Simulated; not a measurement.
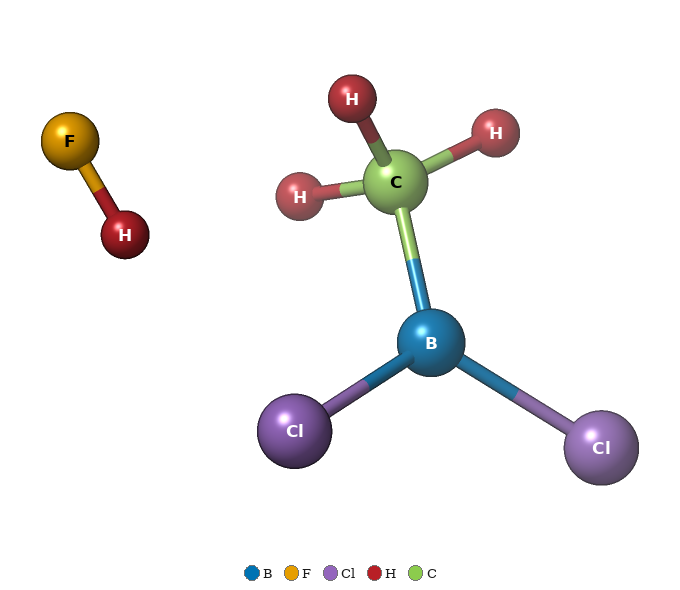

Depth is shown by fading: the farther an atom, the more it takes the colour of the background. Computed geometry: PBE0-D4/def2-TZVP optimisation.

Q: Which symmetry elements does this geometry have?

A: It has no symmetry element but the identity, so the point group is C1. The group has 1 operation. The geometry is chiral, and symmetry allows a dipole moment.

Time and hardware: the PBE0-D4/def2-TZVP run behind this (9 atoms in its input) took 2.2 min of wall time on 4 threads (processor not recorded). The program was a development build.
